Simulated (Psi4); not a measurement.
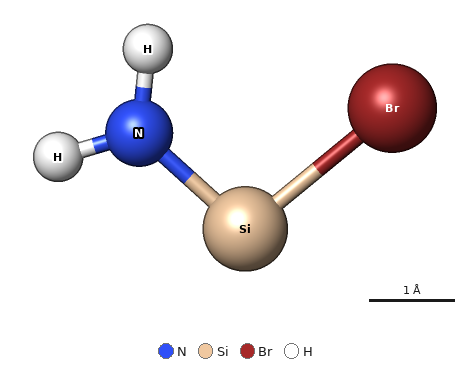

Figure 1. The structure as given in the input (ball-and-stick view, seen on its broad side).

**SiNH$_{2}$Br: geometry relaxation (part 1 of 2)**

- system: SiNH$_{2}$Br
- method: PBE0/def2-TZVP, RKS, dispersion D4 (Psi4 1.11)

The geometry comes from this level: own PBE0/def2-TZVP.

### What the program printed
```
Psi4 1.11 release

gradient() will perform analytic gradient computation.

   => Loading Basis Set <=

    Name: DEF2-TZVP
    Role: ORBITAL
    Keyword: BASIS

   => PBE0-D4(BJ,EEQ)ATM: Empirical Dispersion <=

        a1 =       0.400856
        a2 =       5.029288
       alp =      16.000000
        s6 =       1.000000
        s8 =       1.200655
        s9 =       1.000000
        ga =       3.000000
        gc =       2.000000
        wf =       6.000000

         ---------------------------------------------------------
                                   SCF
                              RKS Reference
                        2 Threads,   3147 MiB Core
         ---------------------------------------------------------

  ==> Geometry <==

    Molecular point group: c1
    Full point group: C1

    Geometry (in Angstrom), charge = 0, multiplicity = 1:

       Center              X                  Y                   Z               Mass
    ------------   -----------------  -----------------  -----------------  -----------------
         N           -1.641135647580     0.924122071875    -1.168820882018    14.003074004430
         SI          -1.349705647580    -0.469677928125    -0.239890882018    27.976926534650
         BR           0.814634352420    -0.032527928125     0.330169117982    78.918337600000
         H           -0.981355647580     1.665912071875    -1.352030882018     1.007825032230
         H           -2.539125647580     1.079252071875    -1.602750882018     1.007825032230

  Running in c1 symmetry.

  Rotational constants: A =      0.62927  B =      0.09487  C =      0.08244 [cm^-1]
  Rotational constants: A =  18865.09766  B =   2844.14116  C =   2471.52842 [MHz]
  Nuclear repulsion =  211.566600895130961

  Charge       = 0
  Multiplicity = 1
  Electrons    = 58
  Nalpha       = 29
  Nbeta        = 29

  ==> Algorithm <==

  SCF Algorithm Type is DF.
  DIIS enabled.
  MOM disabled.
  Fractional occupation disabled.
  Guess Type is SAD.
  Energy threshold   = 1.00e-08
  Density threshold  = 1.00e-08
  Integral threshold = 1.00e-12

  ==> Primary Basis <==

  Basis Set: DEF2-TZVP
    Blend: DEF2-TZVP
    Number of shells: 48
    Number of basis functions: 128
    Number of Cartesian functions: 145
    Spherical Harmonics?: true
    Max angular momentum: 3

  ==> DFT Potential <==

   => LibXC <=

    Version 7.1.2

   => Composite Functional: PBE0-D4BJEEQATM <=

    PBE0-d4bjeeqatm Hyb-GGA Exchange-Correlation Functional

    Deriv               =              1
    GGA                 =           TRUE
    Meta                =          FALSE

    Exchange Hybrid     =           TRUE
    MP2 Hybrid          =          FALSE

   => Exchange Functionals <=

    0.7500   Perdew, Burke & Ernzerhof

   => Exact (HF) Exchange <=

    0.2500               HF

   => Correlation Functionals <=

    1.0000   Perdew, Burke & Ernzerhof

   => LibXC Density Thresholds  <==

    XC_HYB_GGA_XC_PBEH:  1.00E-15

   => Molecular Quadrature <=

    Radial Scheme          =       TREUTLER
    Pruning Scheme         =           NONE
    Nuclear Scheme         =       TREUTLER

    Blocking Scheme        =         OCTREE
    BS radius alpha        =              1
    Pruning alpha          =              1
    Radial Points          =             75
    Spherical Points       =            302
    Total Points           =         107888
    Total Blocks           =            869
    Max Points             =            255
    Max Functions          =            126
    Weights Tolerance      =       1.00E-15

   => Loading Basis Set <=

    Name: (DEF2-TZVP AUX)
    Role: JKFIT
    Keyword: DF_BASIS_SCF

  ==> Integral Setup <==

  DFHelper Memory: AOs need 0.066 GiB; user supplied 2.002 GiB.
  SCF_SUBTYPE=INCORE selected. In-core MEM_DF algorithm will be used.
  Using in-core AOs.

  ==> MemDFJK: Density-Fitted J/K Matrices <==

    J tasked:                   Yes
    K tasked:                   Yes
    wK tasked:                   No
    Memory [MiB]:              2049
    Algorithm:                 Core
    Schwarz Cutoff:           1E-12
    Mask sparsity (%):       3.0640
    Fitting Condition:        1E-10

   => Auxiliary Basis Set <=

  Basis Set: (DEF2-TZVP AUX)
    Blend: DEF2-UNIVERSAL-JKFIT
    Number of shells: 135
    Number of basis functions: 507
    Number of Cartesian functions: 659
    Spherical Harmonics?: true
    Max angular momentum: 5

  Cached 100.0% of DFT collocation blocks in 0.303 [GiB].

  Minimum eigenvalue in the overlap matrix is 2.4809029320E-03.
  Reciprocal condition number of the overlap matrix is 3.9985871945E-04.
    Using symmetric orthogonalization.

  ==> Pre-Iterations <==

  SCF Guess: Superposition of Atomic Densities via on-the-fly atomic UHF (no occupation information).

   -------------------------
    Irrep   Nso     Nmo
   -------------------------
     A        128     128
   -------------------------
    Total     128     128
   -------------------------

  ==> Iterations <==

                           Total Energy        Delta E     RMS |[F,P]|

   @DF-RKS iter SAD: -2917.29655542301634   -2.91730e+03   0.00000e+00
   @DF-RKS iter   1: -2918.63680908450488   -1.34025e+00   1.33111e-02 DIIS/ADIIS
   @DF-RKS iter   2: -2918.09035273217341    5.46456e-01   1.46515e-02 DIIS/ADIIS
   @DF-RKS iter   3: -2919.13321086565020   -1.04286e+00   3.29167e-03 DIIS/ADIIS
   @DF-RKS iter   4: -2919.20972267404977   -7.65118e-02   5.03350e-04 DIIS/ADIIS
   @DF-RKS iter   5: -2919.21073520565733   -1.01253e-03   2.31494e-04 DIIS/ADIIS
   @DF-RKS iter   6: -2919.21119389277283   -4.58687e-04   6.39755e-05 DIIS
   @DF-RKS iter   7: -2919.21123325779172   -3.93650e-05   1.20097e-05 DIIS
   @DF-RKS iter   8: -2919.21123456367332   -1.30588e-06   2.35274e-06 DIIS
   @DF-RKS iter   9: -2919.21123462181185   -5.81385e-08   6.22288e-07 DIIS
   @DF-RKS iter  10: -2919.21123462514743   -3.33557e-09   1.62314e-07 DIIS
   @DF-RKS iter  11: -2919.21123462534797   -2.00544e-10   3.34662e-08 DIIS
   @DF-RKS iter  12: -2919.21123462535979   -1.18234e-11   8.34649e-09 DIIS
  Energy and wave function converged.

  ==> Post-Iterations <==

   Electrons on quadrature grid:
      Ntotal   =   58.0000049425 ; deviation = 4.943e-06

    Orbital Energies [Eh]
    ---------------------

    Doubly Occupied:

       1A   -483.242234     2A    -66.285675     3A    -62.642838
       4A    -56.415080     5A    -56.413811     6A    -56.413367
       7A    -14.397589     8A     -8.762059     9A     -6.568900
      10A     -6.564703    11A     -6.563334    12A     -5.359665
      13A     -3.695108    14A     -3.693169    15A     -3.688866
      16A     -2.655402    17A     -2.654330    18A     -2.653241
      19A     -2.649755    20A     -2.649692    21A     -0.903656
      22A     -0.779417    23A     -0.541419    24A     -0.537083
      25A     -0.394966    26A     -0.341160    27A     -0.311086
      28A     -0.301312    29A     -0.259940

    Virtual:

      30A     -0.061772    31A     -0.001694    32A      0.031131
      33A      0.078196    34A      0.085363    35A      0.162710
      36A      0.175891    37A      0.187752    38A      0.202083
      39A      0.222503    40A      0.224883    41A      0.256601
      42A      0.258348    43A      0.284866    44A      0.295426
      45A      0.299082    46A      0.342459    47A      0.357177
      48A      0.387825    49A      0.419779    50A      0.452057
      51A      0.464354    52A      0.484450    53A      0.492394
      54A      0.518649    55A      0.561355    56A      0.604707
      57A      0.641699    58A      0.842425    59A      0.928585
      60A      0.930078    61A      0.946651    62A      0.948176
      63A      0.962482    64A      1.027978    65A      1.061429
      66A      1.081846    67A      1.115449    68A      1.121034
      69A      1.154335    70A      1.215395    71A      1.231257
      72A      1.235708    73A      1.300530    74A      1.360866
      75A      1.366786    76A      1.393804    77A      1.415533
      78A      1.422140    79A      1.466739    80A      1.527795
      81A      1.535738    82A      1.550342    83A      1.559813
      84A      1.574116    85A      1.606865    86A      1.614864
      87A      1.628106    88A      1.632078    89A      1.682281
      90A      1.714749    91A      1.798358    92A      1.889683
      93A      1.899137    94A      1.914714    95A      1.917027
      96A      2.047212    97A      2.170979    98A      2.231587
      99A      2.392480   100A      2.422060   101A      2.509055
     102A      2.599834   103A      2.814709   104A      3.146580
     105A      3.286516   106A      3.981717   107A      4.025639
     108A      4.040301   109A      4.082726   110A      4.115422
     111A      4.173540   112A      4.196254   113A      4.252167
     114A      4.259858   115A      4.441603   116A      4.595475
     117A      4.773519   118A      4.795093   119A      4.997310
     120A      5.031643   121A      5.269111   122A      5.683211
     123A      6.055853   124A      6.263146   125A      6.556489
     126A      7.462583   127A     10.511225   128A     31.735377

    Final Occupation by Irrep:
              A
    DOCC [    29 ]
    NA   [    29 ]
    NB   [    29 ]

  @DF-RKS Final Energy: -2919.21123462535979

   => Energetics <=

    Nuclear Repulsion Energy =            211.5666008951309607
    One-Electron Energy =               -4481.7107011618827528
    Two-Electron Energy =                1441.0614174659169748
    DFT Exchange-Correlation Energy =     -90.1250386277661448
    Empirical Dispersion Energy =          -0.0035131967594372
    VV10 Nonlocal Energy =                  0.0000000000000000
    Total Energy =                      -2919.2112346253602482

Computation Completed

Properties will be evaluated at   0.000000,   0.000000,   0.000000 [a0]

Properties computed using the SCF density matrix

 Multipole Moments:

 ------------------------------------------------------------------------------------
     Multipole            Electronic (a.u.)      Nuclear  (a.u.)        Total (a.u.)
 ------------------------------------------------------------------------------------

 L = 1.  Multiply by 2.5417464519 to convert [e a0] to [Debye]
 Dipole X            :          9.4363584          -10.1896065           -0.7532481
 Dipole Y            :         -2.2502936            2.8346840            0.5843904
 Dipole Z            :          4.9235844           -5.5540584           -0.6304741
 Magnitude           :                                                    1.1429752

 ------------------------------------------------------------------------------------

	total time  =          3 seconds =       0.05 minutes

         ------------------------------------------------------------
                                   SCF GRAD
         ------------------------------------------------------------

  ==> Geometry <==

    Molecular point group: c1
    Full point group: C1

    Geometry (in Angstrom), charge = 0, multiplicity = 1:
```

The Psi4 run behind this (5 atoms in its input) took 6.3 s on 2 threads of Intel Xeon 6975P-C (Granite Rapids). The command was `psi4 calc.dat calc.out -n 2`. The host was shared, so the time is rough.
